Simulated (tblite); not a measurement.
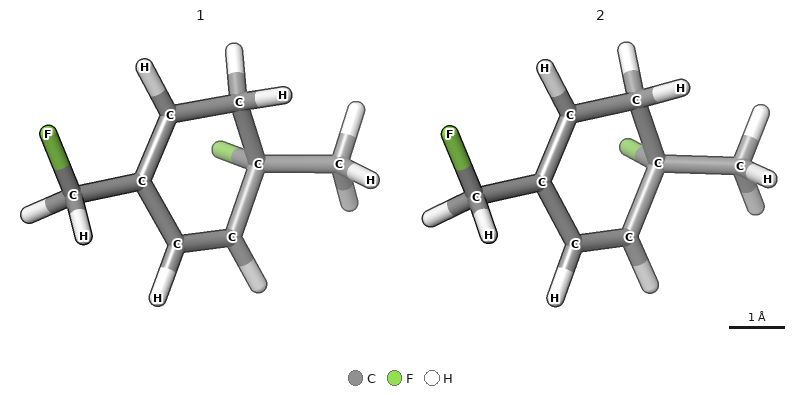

Two geometries of C$_{8}$H$_{10}$F$_{2}$, drawn at one scale. One is the start of a relaxation, the other its converged end. A stick model, seen at a tilt.

Level of theory: GFN2-xTB geometry optimisation, gas phase (tblite 0.8.0). 

> Which of the two is the end point?

Structure 1 is the relaxed one. Over 87 geometry steps the energy falls by 1.60 kcal/mol. An H atom moves most after the best rigid fit: 0.22 Å. Largest moves by element: H 0.22 Å, F 0.17 Å, C 0.13 Å. Some distances before and after: C–F 1.381 → 1.412 Å, C–C 1.516 → 1.494 Å, C–C 1.552 → 1.531 Å, C–C 1.510 → 1.525 Å. Bond angles that change, for instance: H–C–H 105.7° → 108.6°, C–C–H 112.4° → 110.0°, C–C–H 119.6° → 121.7°.

Timing: the GFN2-xTB geometry optimisation behind this (20 atoms in its input) needed 0.63 s of wall time on one thread of Arm Neoverse V1, with a peak memory of 0.18 GiB. The host was shared with other jobs.
